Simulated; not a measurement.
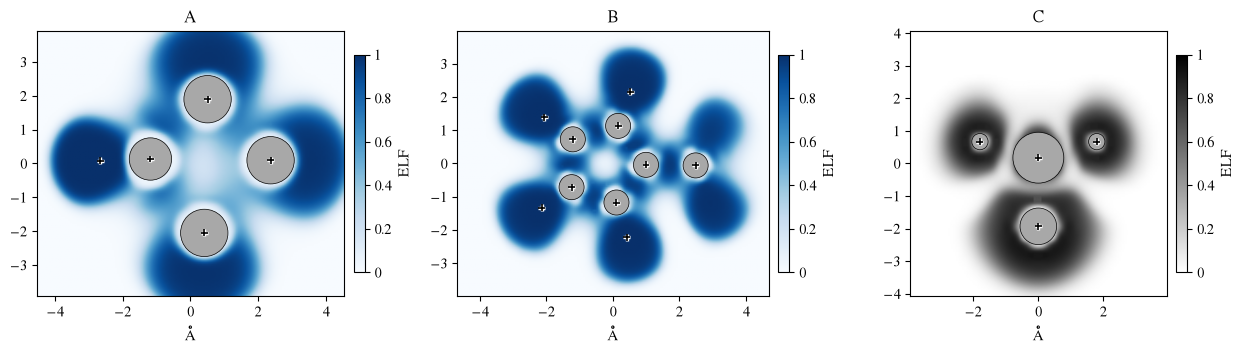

The ELF of 3 systems, each on a plane through atoms (crosses mark nuclei in the plane; grey discs cover the cores).

Level of theory: RKS PBE0-D4/def2-TZVP.

System 1: H3Si6 (charge +1), the plane of atoms Si1, Si3 and H9. Geometry: PBE0-D4/def2-SVP.

```yaml
atoms:
  - { symbol: Si, position_ang: [0.3988, 1.9308, 0.0548] }
  - { symbol: Si, position_ang: [1.4751, -0.3613, -0.2956] }
  - { symbol: Si, position_ang: [-0.5907, 0.0988, -1.2227] }
  - { symbol: Si, position_ang: [1.0165, 0.2609, 1.9373] }
  - { symbol: Si, position_ang: [-0.1445, -1.9606, 0.4667] }
  - { symbol: Si, position_ang: [-1.1568, 0.1452, 1.0171] }
  - { symbol: H, position_ang: [-2.4808, 0.4651, 1.5972] }
  - { symbol: H, position_ang: [2.7558, -0.5426, -1.0157] }
  - { symbol: H, position_ang: [-1.2734, -0.0364, -2.5390] }
```

System 2: C9H7NO2Ru, the plane of atoms C4, C5 and C6. Geometry: r2SCAN-D4/def2-SVP; core potentials replace the inner electrons of Ru.

```xyz
20

Ru   -0.1524    0.5375   -0.8330
C     0.3172   -0.6517    1.0417
C     0.8877   -2.0328    1.0703
C     1.0395    0.5932    1.0859
C     0.1100    1.6749    1.1142
C    -1.2127    1.1057    1.1010
C    -1.0815   -0.3080    1.0604
H     0.2650   -2.7232    0.4829
H     0.9362   -2.4099    2.1059
H     1.9059   -2.0514    0.6563
H     2.1265    0.6882    1.0911
H     0.3545    2.7352    1.1675
H    -2.1505    1.6609    1.1169
H    -1.9024   -1.0231    1.0024
C     1.3190    0.3678   -1.9595
O     2.2586    0.2590   -2.6169
C    -0.9402    1.7988   -1.9649
O    -1.4377    2.5988   -2.6267
C    -1.0518   -0.9466   -1.8121
N    -1.5909   -1.8733   -2.2832
```

System 3: F4SW, the plane of atoms S2, W1 and F4. Geometry: r2SCAN-D4/def2-SVP; core potentials replace the inner electrons of W; not at a stationary point (largest force 0.7 eV/Å).

```yaml
atoms:
  - { symbol: W, position_ang: [-0.0001, 0.0001, -0.0230] }
  - { symbol: S, position_ang: [0.0052, -0.0077, 2.0860] }
  - { symbol: F, position_ang: [1.7927, 0.0134, -0.5198] }
  - { symbol: F, position_ang: [-0.0128, 1.7959, -0.5092] }
  - { symbol: F, position_ang: [-1.7953, -0.0096, -0.5117] }
  - { symbol: F, position_ang: [0.0102, -1.7921, -0.5223] }
```

Q: Match each panel to its system.

A: Panel A is system 1, H3Si6: the plane holds Si and H. Si–H (1.49 Å): the ELF climbs to about 1 towards the hydrogen, as it does in any bond to H. Panel B is system 2, C9H7NO2Ru: the plane holds C and H. C–C (1.42 Å): the ELF peaks at about 0.95 between the atoms, as expected for a covalent bond. Panel C is system 3, F4SW: the plane holds W, S and F. W–F (1.86 Å): the ELF peaks at about 0.85 in the valence shell of F, 0.5 Å from its nucleus, and drops to about 0.25 between the two atoms.

Timing: 3 timed runs behind this (PBE0-D4/def2-TZVP single point; inputs of 6 to 20 atoms) took 3 to 28 s of wall time each, on 4 threads of Arm Neoverse V2. Launch command of the longest: `dft run in.yaml --threads 4 --pin off --events-out ev --progress --plain --max-ram 6963MiB`. The hosts were shared, so the times are rough. The program was a development build.
